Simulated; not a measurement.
# MgS/SrO: band offsets and transmission through a thin layer, part 4 of 5

Aim: the band alignment of MgS/SrO and what a thin layer of the second crystal passes. The lead is MgS rock salt(001) and the layer set into it SrO rock salt(001), on a common net of side 3.688 Å (-0.3 % and +0.3 % against typed lattice constants near PBE's). Layer spacings come from each crystal relaxed along the normal on that net, and the joins take the mean spacing. The first steps treat the bulk crystals alone. r2SCAN has lattice constants of its own, so the true strain differs.

r2SCAN DFT, plane waves, PAW files (the session's first sound run).

So far. Step 9 (Transmission through the layer, stack MgS 7 / SrO 5 …): At the listed wavevectors the lead's channels close after -0.15 eV and open again at +3.36 eV (grid energies). At +3.56 eV, 0.2 eV over the upper of these grid energies, the mean transmission is 5.0e-5, and at -0.35 eV it is 0.91. In the worse lead the potential repeats within 2.5 meV, which the program lets pass.

### Step 11. Band offsets

This step: Band offsets by the line-up of averaged potentials, r2SCAN DFT, plane waves, PAW files.

The middles of both crystals in the thickest stack are taken as bulk-like. The averaged potential there ties each bulk run's band edges to one scale.

align.yaml reads:

```yaml
offset:
  left: { bulk: { run: MgS.run }, window: [5.836, 11.03], period: 2.5972 }
  right: { bulk: { run: SrO.run }, window: [21.804, 26.085], period: 2.5654 }
  interface: { run: b5.run, axis: 3 }
```

Launch:

```bash
> dft align-bands align.yaml -- --threads 4 --pin off
```

Numbers of over 12 decimals in the logs are rounded to 6 here.

The program printed:

```text
valence offset +0.149 eV, conduction offset +0.440 eV (right less left)
  left: levels by r2scan on the potential of r2scan; from 5.84 to 11.03 Å its average varies by 0.0015 eV and climbs by +0.0003; the bulk's density to 0.00 %
  right: levels by r2scan on the potential of r2scan; from 21.80 to 26.09 Å its average varies by 0.0011 eV and climbs by +0.0010; the bulk's density to 0.00 %
  line-up -1.7248 eV
```

Wall time 0.07 s (4 threads of Arm Neoverse V2, shared host).

Numbers from this step:

| Quantity | Value |
| --- | --- |
| valence-band offset | 0.1492 eV |
| conduction-band offset | 0.4404 eV |
| line-up of the mean potentials | -1.725 eV |
| climb of the potential across the left window | 3.08e-4 eV |
| climb of the potential across the right window | 0.001029 eV |

The valence offset is +0.15 eV. Inside the windows the averaged potential varies by 0.0015 eV at most, within the program's limit of 0.03 eV. By hand: the valence edge lies +3.310 eV from the mean potential in the first crystal and +5.184 eV in the second, and the means differ by -1.725 eV across the join, so the offset is (+5.184) − (+3.310) + (-1.725) = +0.149 eV.

### Step 12. The alignment as a diagram

This step: Band alignment, r2SCAN DFT, plane waves, PAW files.

No new run: the edges on one scale.

The band alignment (eV, zero at the valence edge of the left side):

```csv
,conduction bottom,valence top
MgS (r2SCAN),3.44,0.00
SrO (r2SCAN),3.88,0.15
```

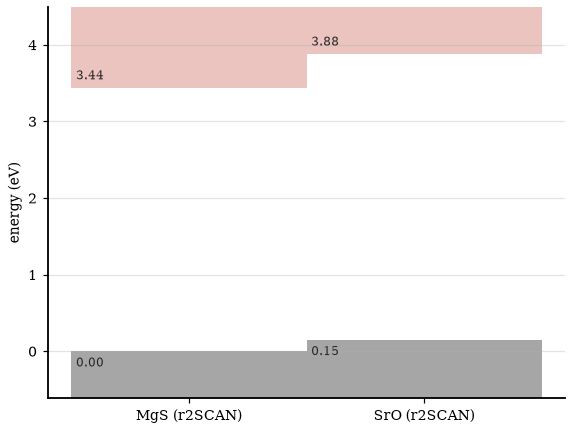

Band alignment. Shaded: valence and conduction bands.

### Step 13. Relaxation

This step: r2SCAN DFT, plane waves, PAW files.

The stack is relaxed at a fixed cell, since the spacings at the joins were only estimated. The total length stays as laid. The atoms in the middle of the lead are held.

input.yaml reads:

```yaml
crystal:
  lattice:
    - [3.688, 0.0, 0.0]
    - [0.0, 3.688, 0.0]
    - [0.0, 0.0, 31.0074290402]
  atoms:
    - { symbol: S, position: [0.0, 0.0, 0.0] }
    - { symbol: Mg, position: [0.5, 0.5, 0.0] }
    - { symbol: S, position: [0.5, 0.5, 0.0837605237] }
    - { symbol: Mg, position: [0.0, 0.0, 0.0837605237] }
    - { symbol: S, position: [0.0, 0.0, 0.1675210474] }
    - { symbol: Mg, position: [0.5, 0.5, 0.1675210474] }
    - { symbol: S, position: [0.5, 0.5, 0.2512815711] }
    - { symbol: Mg, position: [0.0, 0.0, 0.2512815711] }
    - { symbol: S, position: [0.0, 0.0, 0.3350420948] }
    - { symbol: Mg, position: [0.5, 0.5, 0.3350420948] }
    - { symbol: S, position: [0.5, 0.5, 0.4188026185] }
    - { symbol: Mg, position: [0.0, 0.0, 0.4188026185] }
    - { symbol: S, position: [0.0, 0.0, 0.5025631422] }
    - { symbol: Mg, position: [0.5, 0.5, 0.5025631422] }
    - { symbol: O, position: [0.5, 0.5, 0.5858110375] }
    - { symbol: Sr, position: [0.0, 0.0, 0.5858110375] }
    - { symbol: O, position: [0.0, 0.0, 0.6685463043] }
    - { symbol: Sr, position: [0.5, 0.5, 0.6685463043] }
    - { symbol: O, position: [0.5, 0.5, 0.7512815711] }
    - { symbol: Sr, position: [0.0, 0.0, 0.7512815711] }
    - { symbol: O, position: [0.0, 0.0, 0.8340168379] }
    - { symbol: Sr, position: [0.5, 0.5, 0.8340168379] }
    - { symbol: O, position: [0.5, 0.5, 0.9167521047] }
    - { symbol: Sr, position: [0.0, 0.0, 0.9167521047] }
kpoints:
  mp_grid: { grid: [8, 8, 1] }
scf:
  occupations: { method: fixed }
  max_iter: 120
hamiltonian:
  xc: r2scan
relax:
  f_tol: 0.03
  max_steps: 40
  constraints: [{ sites: [2, 3, 4, 5, 6, 7, 8, 9, 10, 11] }]
output:
  forces: true
```

Launch:

```bash
> dft run input.yaml --threads 4 --pin off --max-ram 10240MiB --backend cpu --events-out ev --progress --plain --runs-dir out
```

The program printed:

```text
[...]
Crystal: 24 atoms, lattice volume = 421.743 Å³
Basis set: ecut = 500 eV, 10721 PW (Γ), exchange–correlation on 108×108×960 points (64 copies of the dense FFT grid, shifted against one another)
Bands: 120, of which v1, the nominal top of the filled ones, is band 96 counted from 1 (95 counted from 0)
Symmetry: 16 space group operations
[...]
k-points: 15 of 64
[...]
SCF iter   1: F=—  HF=-40482.573168 eV  |F-HF|=—  |Δ(HF+E_count)|=         —  Δρ=7.47e-3  dr2=2.30e-1  dr2_τ=3.19e-1  ethr=1.77e-3  ⟨swp⟩=5.4  Hψ=5766  notcnv=0  defer=311
[...]
SCF iter   7: F=-40483.285419 eV  HF=-40483.285418 eV  |F-HF|=1.27e-7  |Δ(HF+E_count)|=   5.97e-6  Δρ=1.74e-5  dr2=8.67e-7  dr2_τ=1.17e-7  ethr=1.17e-8  ⟨swp⟩=4.8  Hψ=5618  notcnv=0
SCF 1 converged in 7 iterations: F = -40483.285419 eV  dr2 = 8.67e-7
[...]
relax step   1: F+E_penalty+E_count = -40483.28541854 eV  Δ(F+E_penalty+E_count) = +0.000e0 eV  max|allowed force component| = 2.337e0 eV/Å  Δτ_max = 0.0000 Å  (7 SCF iters, dr2 threshold 2.25e-5 eV, accepted)
[...]
SCF iter   6: F=-40483.423180 eV  HF=-40483.423178 eV  |F-HF|=1.32e-6  |Δ(HF+E_count)|=   2.25e-5  Δρ=6.73e-5  dr2=1.57e-5  dr2_τ=1.43e-6  ethr=5.21e-8  ⟨swp⟩=3.2  Hψ=6735  notcnv=0
SCF 2 converged in 6 iterations: F = -40483.423180 eV  dr2 = 1.57e-5
relax step   2: F+E_penalty+E_count = -40483.42317980 eV  Δ(F+E_penalty+E_count) = -1.378e-1 eV  max|allowed force component| = 2.079e0 eV/Å  Δτ_max = 0.1948 Å  (6 SCF iters, dr2 threshold 1.00e-4 eV, accepted)
SCF iter   1: F=—  HF=-40483.568550 eV  |F-HF|=—  |Δ(HF+E_count)|=         —  Δρ=9.52e-3  dr2=5.76e-1  dr2_τ=2.97e0  ethr=2.87e-3  ⟨swp⟩=5.5  Hψ=4653  notcnv=0  defer=288
[...]
SCF iter   6: F=-40483.652803 eV  HF=-40483.652811 eV  |F-HF|=7.81e-6  |Δ(HF+E_count)|=   2.14e-5  Δρ=6.58e-5  dr2=1.70e-5  dr2_τ=2.05e-6  ethr=5.21e-8  ⟨swp⟩=3.0  Hψ=6796  notcnv=0
SCF 3 converged in 6 iterations: F = -40483.652803 eV  dr2 = 1.70e-5
relax step   3: F+E_penalty+E_count = -40483.65280299 eV  Δ(F+E_penalty+E_count) = -2.296e-1 eV  max|allowed force component| = 1.148e0 eV/Å  Δτ_max = 0.1684 Å  (6 SCF iters, dr2 threshold 1.00e-4 eV, accepted)
[...]
relax step   4: F+E_penalty+E_count = -40483.76382548 eV  Δ(F+E_penalty+E_count) = -1.110e-1 eV  max|allowed force component| = 1.038e-1 eV/Å  Δτ_max = 0.0548 Å  (5 SCF iters, dr2 threshold 1.00e-4 eV, accepted)
[...]
relax step   5: F+E_penalty+E_count = -40483.76616185 eV  Δ(F+E_penalty+E_count) = -2.336e-3 eV  max|allowed force component| = 4.488e-2 eV/Å  Δτ_max = 0.0117 Å  (6 SCF iters, accepted)
SCF iter   1: F=—  HF=-40483.765317 eV  |F-HF|=—  |Δ(HF+E_count)|=         —  Δρ=5.01e-4  dr2=1.17e-3  dr2_τ=1.12e-2  ethr=4.04e-6  ⟨swp⟩=5.7  Hψ=3943  notcnv=0  defer=330
[...]
SCF iter   6: F=-40483.767120 eV  HF=-40483.767120 eV  |F-HF|=3.98e-9  |Δ(HF+E_count)|=   8.08e-8  Δρ=2.30e-6  dr2=1.57e-8  dr2_τ=1.60e-9  ethr=5.21e-11  ⟨swp⟩=4.3  Hψ=5813  notcnv=0
SCF 6 converged in 6 iterations: F = -40483.767120 eV  dr2 = 1.57e-8
relax step   6: F+E_penalty+E_count = -40483.76711982 eV  Δ(F+E_penalty+E_count) = -9.580e-4 eV  max|allowed force component| = 1.959e-2 eV/Å  Δτ_max = 0.0081 Å  (6 SCF iters, accepted)
[...]
SCF iter   2: F=-40483.767120 eV  HF=-40483.767120 eV  |F-HF|=2.03e-9  |Δ(HF+E_count)|=   4.29e-9  Δρ=1.32e-6  dr2=6.00e-9  dr2_τ=5.00e-10  ethr=8.17e-12  ⟨swp⟩=4.0  Hψ=4326  notcnv=0
SCF 7 converged in 2 iterations: F = -40483.767120 eV  dr2 = 6.00e-9
SCF converged after 2 iterations
Free energy (F): -40483.767120 eV
[...]
Internal energy: -40483.767120 eV  (E = F + TS)
E sigma→0 (E₀):  -40483.767120 eV
Fermi energy:    7.401278 eV
[...]
--- Forces (eV/Å), atoms counted from 1 ---
  atom   1  S      0.00000000     0.00000000    -0.01959910
  atom   2  Mg     0.00000000     0.00000000    -0.00689776
  atom   3  S      0.00000000     0.00000000    -0.25931901
  atom   4  Mg     0.00000000     0.00000000     0.38090779
  atom   5  S      0.00000000     0.00000000     0.00140314
  atom   6  Mg     0.00000000     0.00000000     0.00200482
  atom   7  S      0.00000000     0.00000000     0.00000000
  atom   8  Mg     0.00000000     0.00000000     0.00000000
  atom   9  S      0.00000000     0.00000000    -0.00140314
  atom  10  Mg     0.00000000     0.00000000    -0.00200482
  atom  11  S      0.00000000     0.00000000     0.25931901
  atom  12  Mg     0.00000000     0.00000000    -0.38090779
  atom  13  S      0.00000000     0.00000000     0.01959910
  atom  14  Mg     0.00000000     0.00000000     0.00689776
  atom  15  O      0.00000000     0.00000000    -0.00420380
  atom  16  Sr     0.00000000     0.00000000    -0.00665056
  atom  17  O      0.00000000     0.00000000     0.00927607
  atom  18  Sr     0.00000000     0.00000000    -0.01666363
  atom  19  O      0.00000000     0.00000000     0.00000000
  atom  20  Sr     0.00000000    -0.00000000     0.00000000
  atom  21  O      0.00000000     0.00000000    -0.00927607
  atom  22  Sr     0.00000000     0.00000000     0.01666363
  atom  23  O      0.00000000     0.00000000     0.00420380
  atom  24  Sr     0.00000000     0.00000000     0.00665056
  max |Σ_I F_I| component: 2.86e-17 eV/Å
--- Relaxed structure (6 steps of the walk, 6 accepted, 0 SCFs on fresh bases) ---
  F+E_penalty+E_count = -40483.76711982 eV   max|allowed force component| = 1.959e-2 eV/Å
  atoms:
    - { symbol: S, position: [0, 0, 0.00298247] }
    - { symbol: Mg, position: [0.500000, 0.500000, -0.00413307] }
    - { symbol: S, position: [0.500000, 0.500000, 0.083761] }
    - { symbol: Mg, position: [0.0, 0.0, 0.083761] }
    - { symbol: S, position: [0.0, 0.0, 0.167521] }
    - { symbol: Mg, position: [0.500000, 0.500000, 0.167521] }
    - { symbol: S, position: [0.500000, 0.500000, 0.251282] }
    - { symbol: Mg, position: [0.0, 0.0, 0.251282] }
    - { symbol: S, position: [0.0, 0.0, 0.335042] }
    - { symbol: Mg, position: [0.500000, 0.500000, 0.335042] }
    - { symbol: S, position: [0.500000, 0.500000, 0.418803] }
    - { symbol: Mg, position: [0.0, 0.0, 0.418803] }
    - { symbol: S, position: [0, 0, 0.499581] }
    - { symbol: Mg, position: [0.500000, 0.500000, 0.506696] }
    - { symbol: O, position: [0.500000, 0.500000, 0.584611] }
    - { symbol: Sr, position: [0, 0, 0.588282] }
    - { symbol: O, position: [0, 0, 0.669764] }
    - { symbol: Sr, position: [0.500000, 0.500000, 0.668909] }
    - { symbol: O, position: [0.500000, 0.500000, 0.7512815711] }
    - { symbol: Sr, position: [0, 0, 0.7512815711] }
    - { symbol: O, position: [0, 0, 0.832799] }
    - { symbol: Sr, position: [0.500000, 0.500000, 0.833654] }
    - { symbol: O, position: [0.500000, 0.500000, 0.917952] }
    - { symbol: Sr, position: [0, 0, 0.914281] }
```

Run time: 97 s. Hardware: 4 threads; peak memory 2.4 GiB.

The steps of the relaxation:

```csv
step,energy less that of the first step (eV),largest force component (eV/Å)
1,0.0000,2.3372
2,-0.1378,2.0792
3,-0.3674,1.1484
4,-0.4784,0.1038
5,-0.4807,0.0449
6,-0.4817,0.0196
```

The run keeps the 16 symmetry operations that it works with, so distortions that break them were not tested.

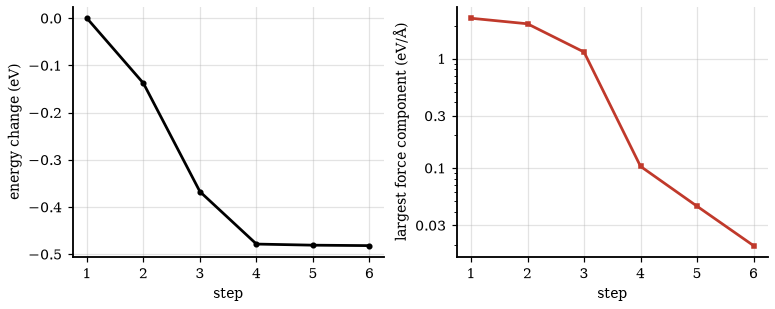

Energy and largest force along the relaxation.

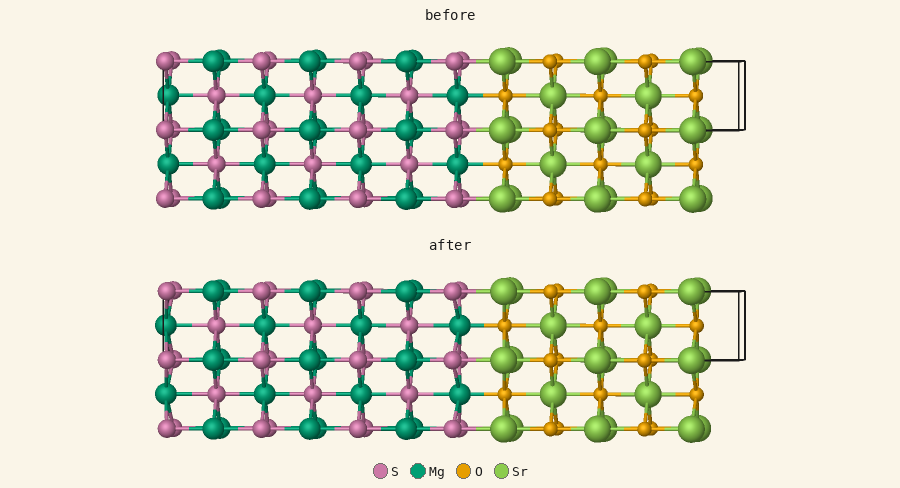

Before and after, at one scale.

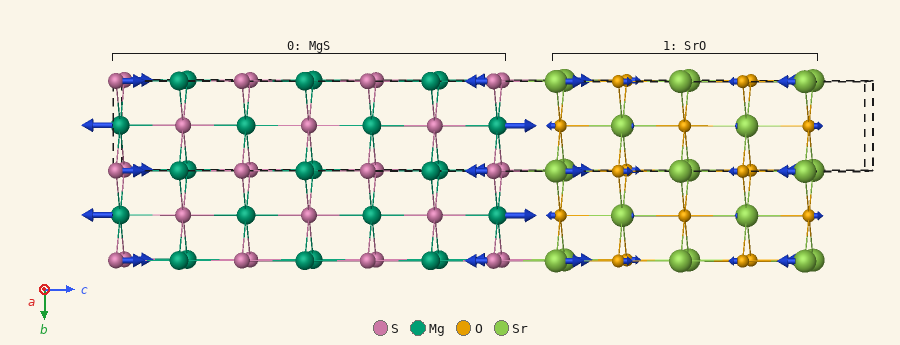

Displacements in the relaxation, exaggerated; the longest in the cell stands for 0.13 Å. 1×2×1 cells are drawn. Some periodic images of atoms are drawn too.

The atoms that moved most (Å):

```csv
atom,dx,dy,dz,length
Mg2,0.000,0.000,-0.128,0.128
Mg14,0.000,0.000,0.128,0.128
S13,0.000,0.000,-0.092,0.092
S1,0.000,0.000,0.092,0.092
Sr24,0.000,0.000,-0.077,0.077
Sr16,0.000,0.000,0.077,0.077
O21,0.000,0.000,-0.038,0.038
O17,0.000,0.000,0.038,0.038
```

Final coordinates:

```cif
data_structure
_symmetry_space_group_name_H-M 'P 1'
_symmetry_Int_Tables_number 1
_cell_length_a 3.6880
_cell_length_b 3.6880
_cell_length_c 31.0074
_cell_angle_alpha 90.000
_cell_angle_beta 90.000
_cell_angle_gamma 90.000
_cell_volume 421.74
loop_
_atom_site_label
_atom_site_type_symbol
_atom_site_fract_x
_atom_site_fract_y
_atom_site_fract_z
_atom_site_occupancy
S1 S 0.00000 0.00000 0.00298 1
Mg2 Mg 0.50000 0.50000 0.99587 1
S3 S 0.50000 0.50000 0.08376 1
Mg4 Mg 0.00000 0.00000 0.08376 1
S5 S 0.00000 0.00000 0.16752 1
Mg6 Mg 0.50000 0.50000 0.16752 1
S7 S 0.50000 0.50000 0.25128 1
Mg8 Mg 0.00000 0.00000 0.25128 1
S9 S 0.00000 0.00000 0.33504 1
Mg10 Mg 0.50000 0.50000 0.33504 1
S11 S 0.50000 0.50000 0.41880 1
Mg12 Mg 0.00000 0.00000 0.41880 1
S13 S 0.00000 0.00000 0.49958 1
Mg14 Mg 0.50000 0.50000 0.50670 1
O15 O 0.50000 0.50000 0.58461 1
Sr16 Sr 0.00000 0.00000 0.58828 1
O17 O 0.00000 0.00000 0.66976 1
Sr18 Sr 0.50000 0.50000 0.66891 1
O19 O 0.50000 0.50000 0.75128 1
Sr20 Sr 0.00000 0.00000 0.75128 1
O21 O 0.00000 0.00000 0.83280 1
Sr22 Sr 0.50000 0.50000 0.83365 1
O23 O 0.50000 0.50000 0.91795 1
Sr24 Sr 0.00000 0.00000 0.91428 1
```

Numbers from this step:

- free energy: -40483.7671 eV
- Fermi energy: 7.401 eV

The largest force component on a free atom ends at 0.020 eV/Å.

### Step 14. T(E) with relaxed joins, stack MgS 7 / SrO 5, barrier thickness 12.84 Å

This step: r2SCAN DFT, plane waves, PAW files; ballistic transmission by layer matching, the first crystal as both leads.

T(E) again on the relaxed positions.

input.yaml reads:

```yaml
crystal:
  lattice:
    - [3.688, 0.0, 0.0]
    - [0.0, 3.688, 0.0]
    - [0.0, 0.0, 31.0074290402]
  atoms:
    - { symbol: S, position: [0.0, 0.0, 0.0029824745] }
    - { symbol: Mg, position: [0.5, 0.5, -0.0041330724] }
    - { symbol: S, position: [0.5, 0.5, 0.0837605237] }
    - { symbol: Mg, position: [0.0, 0.0, 0.0837605237] }
    - { symbol: S, position: [0.0, 0.0, 0.1675210474] }
    - { symbol: Mg, position: [0.5, 0.5, 0.1675210474] }
    - { symbol: S, position: [0.5, 0.5, 0.2512815711] }
    - { symbol: Mg, position: [0.0, 0.0, 0.2512815711] }
    - { symbol: S, position: [0.0, 0.0, 0.3350420948] }
    - { symbol: Mg, position: [0.5, 0.5, 0.3350420948] }
    - { symbol: S, position: [0.5, 0.5, 0.4188026185] }
    - { symbol: Mg, position: [0.0, 0.0, 0.4188026185] }
    - { symbol: S, position: [0.0, 0.0, 0.4995806677] }
    - { symbol: Mg, position: [0.5, 0.5, 0.5066962146] }
    - { symbol: O, position: [0.5, 0.5, 0.5846112791] }
    - { symbol: Sr, position: [0.0, 0.0, 0.5882824364] }
    - { symbol: O, position: [0.0, 0.0, 0.6697644247] }
    - { symbol: Sr, position: [0.5, 0.5, 0.6689089175] }
    - { symbol: O, position: [0.5, 0.5, 0.7512815711] }
    - { symbol: Sr, position: [0.0, 0.0, 0.7512815711] }
    - { symbol: O, position: [0.0, 0.0, 0.8327987175] }
    - { symbol: Sr, position: [0.5, 0.5, 0.8336542247] }
    - { symbol: O, position: [0.5, 0.5, 0.9179518631] }
    - { symbol: Sr, position: [0.0, 0.0, 0.9142807058] }
kpoints:
  mp_grid: { grid: [8, 8, 1] }
scf:
  occupations: { method: fixed }
  max_iter: 120
hamiltonian:
  xc: r2scan
output:
  eigenvalues: true
  dos: null
  transmission:
    leads: [[6, 8]]
    kpoints: [[0.0, 0.0]]
    e_range: [-1.5, 5.4]
    de: 0.09
  write_potential: true
  write_density: true
  volumetric_format: npy
checkpoint:
  write: relaxed.run
  compress: false
  write_wavefunctions: false
```

The program printed:

```text
[...]
Crystal: 24 atoms, lattice volume = 421.743 Å³
Basis set: ecut = 500 eV, 10721 PW (Γ), exchange–correlation on 108×108×960 points (64 copies of the dense FFT grid, shifted against one another)
Bands: 120, of which v1, the nominal top of the filled ones, is band 96 counted from 1 (95 counted from 0)
Symmetry: 16 space group operations
[...]
k-points: 15 of 64
[...]
SCF iter   1: F=—  HF=-40483.116217 eV  |F-HF|=—  |Δ(HF+E_count)|=         —  Δρ=7.24e-3  dr2=4.68e-1  dr2_τ=3.12e-1  ethr=1.77e-3  ⟨swp⟩=6.5  Hψ=6393  notcnv=0  defer=296
[...]
SCF iter   9: F=-40483.767120 eV  HF=-40483.767120 eV  |F-HF|=2.93e-9  |Δ(HF+E_count)|=   1.11e-7  Δρ=1.64e-6  dr2=1.07e-8  dr2_τ=5.88e-10  ethr=5.21e-11  ⟨swp⟩=18.5  Hψ=11716  notcnv=0
SCF 1 converged in 9 iterations: F = -40483.767120 eV  dr2 = 1.07e-8
[...]
transmission: 12 of 51 steps passed
transmission: 20 of 51 steps passed
[...]
transmission: 51 of 51 steps passed
SCF converged after 9 iterations
Free energy (F): -40483.767120 eV
[...]
Internal energy: -40483.767120 eV  (E = F + TS)
E sigma→0 (E₀):  -40483.767120 eV
Fermi energy:    7.401269 eV
[...]
--- Band table (eV; the first three rows and the last of 15) ---
  k-point 0: bands = [... 92 lower, 7.1054, 7.2123, 7.4013, 7.4013, 9.3922, 9.8424, 10.2905, 10.6405, ... 20 higher]
  k-point 1: bands = [... 92 lower, 7.1098, 7.1448, 7.2836, 7.3845, 9.7926, 10.2188, 10.7462, 10.9773, ... 20 higher]
  k-point 2: bands = [... 92 lower, 7.0006, 7.0148, 7.1009, 7.3117, 10.8293, 11.1775, 11.6915, 11.7459, ... 20 higher]
  k-point 14: bands = [... 92 lower, 5.7001, 5.7088, 5.7180, 5.7180, 9.6657, 9.6657, 10.5456, 10.5456, ... 20 higher]
--- Transmission ---
  basis      : 145 plane waves across, 51 finite elements along
  points     : 1, as listed
[...]
channels       : 0.000000e0 a spin
[...]
slowest decay  : 0.2275 /Å at (0.0000, 0.0000)
  junction   : crystal 0 to crystal 0, 8.39 to 36.80 Å
    transmission   : 0.000000e0 a spin
[...]
```

Run time: 34 s. Hardware: 4 threads; peak memory 2.5 GiB; 2.2 min of CPU time.

Numbers from this step:

* gap on the k-mesh: 1.991 eV
* potential step in the lower lead: 1.9 meV

One spin. Transmission, mean over the listed wavevectors against energy, zero at the highest filled level on the SCF mesh:

```csv
energy (eV),"transmission, mean over the listed wavevectors"
-1.500,0.0397
-0.960,0.00440
-0.510,0.00119
0.030,7.5e-5
0.480,0
1.020,0
1.470,0
2.010,0
2.460,0
3.000,0
3.540,0
3.720,1.000
3.990,0.915
4.530,0.846
4.980,0.857
5.160,1.13
```

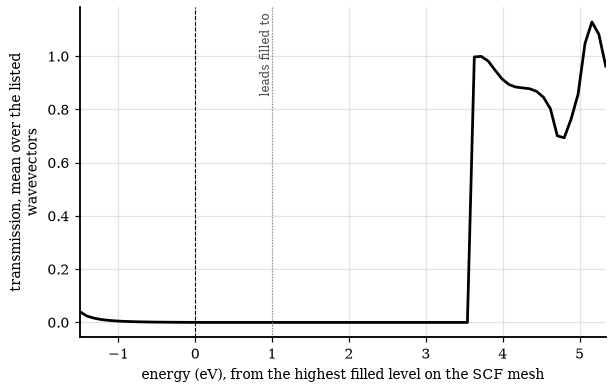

Transmission, mean over the listed wavevectors, plotted against energy.

At the listed wavevectors the lead's channels close after +0.03 eV and open again at +3.63 eV (grid energies). At +3.83 eV, 0.2 eV over the upper of these grid energies, the mean transmission is 0.97, and at -0.17 eV it is 3.7e-4. In the worse lead the potential repeats within 1.9 meV, which the program lets pass.

(Part 4 of 5 ends here.)

[Logs are printed without paths, hosts, clocks, repeated set-up lines and the standing remarks that a program may print on its own settings, such as how far it seeks lower states.]

[Hosts, paths, dates, database ids (printed as entryN), source tags and the programs' standing remarks are cut or masked in the printed files.]
